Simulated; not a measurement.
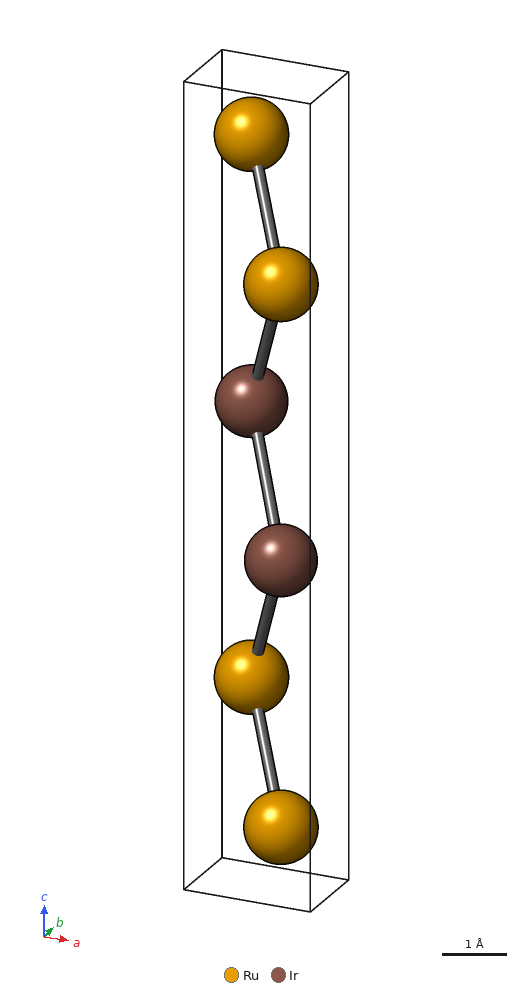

We look at a ball-and-stick model of the crystal slightly off an axis. The edges of the conventional unit cell are marked.

IrRu₂, space group P-3m1 (No. 164), a = 2.730 Å, b = 2.730 Å, c = 13.027 Å, α = 90.00°, β = 90.00°, γ = 120.00°. The structure was taken from a structure type filled with these elements by a generator (whether the compound takes this form wasn't checked). Earlier steps of the study, as a rule a relaxation of our own, may have changed the cell and positions, so they can lie some per cent off the listed ones. It was the input of a calculation with the program.

This one geometry was computed with an electronic-structure code (DFT, plane waves, PAW) at three levels of theory: PBEsol, PBE and r2SCAN.

> Which level gives the highest pressure at this volume, and what does that say about its equilibrium volume?

Highest: PBE (0.0 GPa), which points to the largest equilibrium volume. Lowest, with the smallest volume: PBEsol (-10.8 GPa). Levels within 0.5 GPa of each other can't be told apart.

> How does the band gap change with the level of theory?

All levels give a metal.

> Collect the results in a table.

| level | cutoff (eV) | k-mesh of the run's cell | gap (eV) | pressure (GPa) |
| --- | --- | --- | --- | --- |
| PBEsol | 420 | 18×18×4 | metal | -10.8 |
| PBE | 420 | 18×18×4 | metal | 0.0 |
| r2SCAN | 500 | 18×18×4 | metal | -6.8 |

Gaps are taken on the k-mesh, the band path or extra points of each run.

Wall time of the runs with 6 atoms in the input: PBEsol single point, 41 s; PBE single point, 44 s; r2SCAN single point, 76 s. They ran on 4 threads of Arm Neoverse V1. Launch command: `dft run input.yaml --threads 4 --pin off --max-ram 8192MiB --backend cpu --events-out ev --progress --plain --runs-dir out`. The times give a sense of scale, and aren't a controlled comparison. The hosts were shared, and the program was a development build.
